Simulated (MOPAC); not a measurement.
**MNDOD (COSMO thf) run of C3H6Si (SMILES C=C1C[SiH2]1)**

Aim: the vertical ionisation energy of C3H6Si at MNDOD (COSMO thf), from 2 runs. 

Program for the calculation: MOPAC 23.2.5.

5 further runs of the same task are left out: 5 set aside as unsound or not needed.

## (1) The system as given

The species is C3H6Si (10 atoms), meant as a singlet with charge 0. SMILES: `C=C1C[SiH2]1`. Geometry: relaxed at GFN2-xTB.

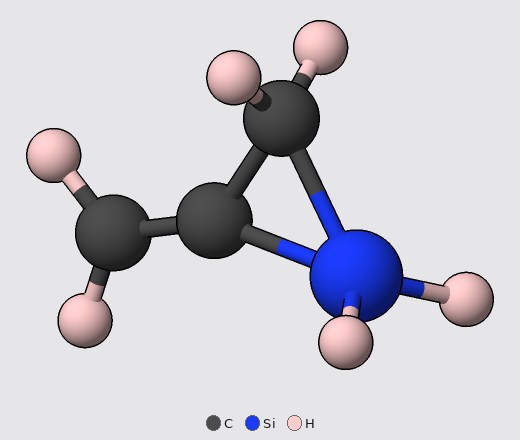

The structure, seen from a chosen angle (carbon dark grey, silicon blue, hydrogen pink).

## (2) Energy and one-electron properties at MNDOD (COSMO thf)

The input, calc.mop:

```
MNDOD 1SCF SINGLET EPS=7.43 DISP BONDS AUX(PRECISION=9) THREADS=1
C3H6Si

C
C 1 r2
C 2 r3 1 a3
Si 2 r4 1 a4 3 d4
H 1 r5 2 a5 3 d5
H 1 r6 5 a6 2 d6
H 3 r7 2 a7 1 d7
H 3 r8 7 a8 2 d8
H 4 r9 2 a9 1 d9
H 4 r10 9 a10 2 d10

r2 1.313564
r3 1.505290
a3 137.236740
r4 1.856528
a4 154.877980
d4 179.019590
r5 1.082394
a5 121.986360
d5 0.306600
r6 1.079329
a6 115.882120
d6 -179.850980
r7 1.083346
a7 115.888790
d7 65.630900
r8 1.083352
a8 110.860890
d8 134.659170
r9 1.452838
a9 119.318470
d9 78.390320
r10 1.452516
a10 116.802440
d10 155.519250
```

On the command line:

```
mopac calc.mop
```

calc.out:

```text
MOPAC v23.2.5
MNDOD CALCULATION RESULTS
[...]
           Empirical Formula: C3 H6 Si  =    10 atoms
      MOLECULAR POINT GROUP   :   Cs
[...]
     SCF FIELD WAS ACHIEVED
[...]
                              SUM =         48.06049 KCAL/MOL = FINAL HEAT OF FORMATION
          VAN DER WAALS AREA      =        121.86 SQUARE ANGSTROMS
          TOTAL ENERGY            =       -553.15430 EV
          ELECTRONIC ENERGY       =       -837.97991 EV
          CORE-CORE REPULSION     =        284.82561 EV
          DIELECTRIC ENERGY       =         -0.05924 EV
          COSMO AREA              =        121.86 SQUARE ANGSTROMS
          COSMO VOLUME            =        111.82 CUBIC ANGSTROMS
          IONIZATION POTENTIAL    =         10.007354 EV
          HOMO LUMO ENERGIES (EV) =        -10.007  1.043
          NO. OF FILLED LEVELS    =         11
[...]
                             CARTESIAN COORDINATES
   1    C        0.000000000     0.000000000     0.000000000
   2    C        1.313564000     0.000000000     0.000000000
   3    C        2.418695827     1.022047763     0.000000000
   4   Si        2.994475039    -0.788068787     0.013486263
   5    H       -0.573362893     0.918045549    -0.004912673
   6    H       -0.574054019    -0.914006279     0.002365390
   7    H        2.492924999     1.638451858     0.887791967
   8    H        2.503925902     1.624627085    -0.896261988
   9    H        3.530354836    -1.342055797    -1.218045098
  10    H        3.510302051    -1.334634027     1.256463199
           Empirical Formula: C3 H6 Si  =    10 atoms
[...]
              NET ATOMIC CHARGES AND DIPOLE CONTRIBUTIONS
  ATOM NO.   TYPE          CHARGE      No. of ELECS.   s-Pop       p-Pop       d-Pop
    1          C           0.073272        3.9267     1.21013     2.71660
    2          C          -0.457426        4.4574     1.26034     3.19709
    3          C          -0.240918        4.2409     1.24169     2.99923
    4         Si           0.967858        3.0321     1.00840     1.77503     0.24871
    5          H           0.030349        0.9697     0.96965
    6          H           0.034910        0.9651     0.96509
    7          H           0.043212        0.9568     0.95679
    8          H           0.043466        0.9565     0.95653
    9          H          -0.247245        1.2472     1.24725
   10          H          -0.247477        1.2475     1.24748
 DIPOLE           X         Y         Z       TOTAL
 POINT-CHG.     0.731    -1.006     0.013     1.244
 HYBRID        -0.506     0.340    -0.003     0.610
 SUM            0.225    -0.666     0.010     0.703
[...]
 * JOB ENDED NORMALLY *
[...]
```

Wall time 0.04 s (1 thread of Arm Neoverse V1, shared host).

Atomic charges (e):

```tsv
atom	program's own
C1	+0.073
C2	-0.457
C3	-0.241
Si4	+0.968
H5	+0.030
H6	+0.035
H7	+0.043
H8	+0.043
H9	-0.247
H10	-0.247
```

## (3) The doublet cation at the same level

The input, mol.mop:

```
mndod 1scf bonds disp doublet eps=7.43 charge=1 aux(precision=9) threads=1


C
C 1 r2
C 2 r3 1 a3
Si 2 r4 1 a4 3 d4
H 1 r5 2 a5 3 d5
H 1 r6 5 a6 2 d6
H 3 r7 2 a7 1 d7
H 3 r8 7 a8 2 d8
H 4 r9 2 a9 1 d9
H 4 r10 9 a10 2 d10

r2 1.313564
r3 1.505290
a3 137.236740
r4 1.856528
a4 154.877980
d4 179.019590
r5 1.082394
a5 121.986360
d5 0.306600
r6 1.079329
a6 115.882120
d6 -179.850980
r7 1.083346
a7 115.888790
d7 65.630900
r8 1.083352
a8 110.860890
d8 134.659170
r9 1.452838
a9 119.318470
d9 78.390320
r10 1.452516
a10 116.802440
d10 155.519250
```

On the command line:

```
mopac mol.mop
```

mol.out:

```text
MOPAC v23.2.5
MNDOD CALCULATION RESULTS
[...]
           Empirical Formula: C3 H6 Si  =    10 atoms
      MOLECULAR POINT GROUP   :   Cs
[...]
     SCF FIELD WAS ACHIEVED
[...]
                              SUM =        220.82084 KCAL/MOL = FINAL HEAT OF FORMATION
          VAN DER WAALS AREA      =        121.86 SQUARE ANGSTROMS
          TOTAL ENERGY            =       -545.66285 EV
          ELECTRONIC ENERGY       =       -830.48845 EV
          CORE-CORE REPULSION     =        284.82561 EV
          DIELECTRIC ENERGY       =         -2.06103 EV
          COSMO AREA              =        121.86 SQUARE ANGSTROMS
          COSMO VOLUME            =        111.82 CUBIC ANGSTROMS
          IONIZATION POTENTIAL    =         12.127298 EV
          ALPHA SOMO LUMO (EV)    =        -12.386 -0.882
          BETA  SOMO LUMO (EV)    =        -12.127 -4.999
[...]
                             CARTESIAN COORDINATES
   1    C        0.000000000     0.000000000     0.000000000
   2    C        1.313564000     0.000000000     0.000000000
   3    C        2.418695827     1.022047763     0.000000000
   4   Si        2.994475039    -0.788068787     0.013486263
   5    H       -0.573362893     0.918045549    -0.004912673
   6    H       -0.574054019    -0.914006279     0.002365390
   7    H        2.492924999     1.638451858     0.887791967
   8    H        2.503925902     1.624627085    -0.896261988
   9    H        3.530354836    -1.342055797    -1.218045098
  10    H        3.510302051    -1.334634027     1.256463199
           Empirical Formula: C3 H6 Si  =    10 atoms
[...]
              NET ATOMIC CHARGES AND DIPOLE CONTRIBUTIONS
  ATOM NO.   TYPE          CHARGE      No. of ELECS.   s-Pop       p-Pop       d-Pop
    1          C           0.215460        3.7845     1.21804     2.56650
    2          C          -0.432707        4.4327     1.25714     3.17557
    3          C          -0.126946        4.1269     1.25417     2.87277
    4         Si           1.327844        2.6722     1.03353     1.41284     0.22578
    5          H           0.103342        0.8967     0.89666
    6          H           0.082064        0.9179     0.91794
    7          H           0.139101        0.8609     0.86090
    8          H           0.140436        0.8596     0.85956
    9          H          -0.224045        1.2240     1.22405
   10          H          -0.224549        1.2245     1.22455
 DIPOLE           X         Y         Z       TOTAL
 POINT-CHG.     0.575     0.154     0.001     0.595
 HYBRID        -0.290     0.026     0.004     0.292
 SUM            0.284     0.180     0.005     0.337
[...]
                    (S**2)  =    0.777093
[...]
 * JOB ENDED NORMALLY *
[...]
```

It took 0.04 s on 1 thread of Arm Neoverse V1, shared host.

Atomic charges (e):

```tsv
atom	program's own
C1	+0.215
C2	-0.433
C3	-0.127
Si4	+1.328
H5	+0.103
H6	+0.082
H7	+0.139
H8	+0.140
H9	-0.224
H10	-0.225
```

## (4) Summary of results

Level: MNDOD (COSMO thf).

| quantity | value |
| --- | --- |
| singlet C3H6Si: total energy | -20.32805 Eh |
| singlet C3H6Si: dipole moment | 0.70 D |
| singlet C3H6Si: HOMO energy | -10.01 eV |
| singlet C3H6Si: LUMO energy | 1.04 eV |
| singlet C3H6Si: HOMO–LUMO gap | 11.05 eV |
| singlet C3H6Si: heat of formation | 48.1 kcal/mol |
| doublet cation: total energy | -20.05274 Eh |
| doublet cation: HOMO energy (over α and β) | -12.13 eV |
| doublet cation: LUMO energy (over α and β) | -5.00 eV |
| doublet cation: heat of formation | 220.8 kcal/mol |
| doublet cation: ⟨S²⟩ | 0.777 |
| vertical ionisation energy (to the doublet cation) | 7.492 eV |

In words: The vertical ionisation energy comes to 7.49 eV (173 kcal/mol). The continuum is in equilibrium with both charges, so this lies below a true vertical value in solution, where the slow polarisation stays frozen.
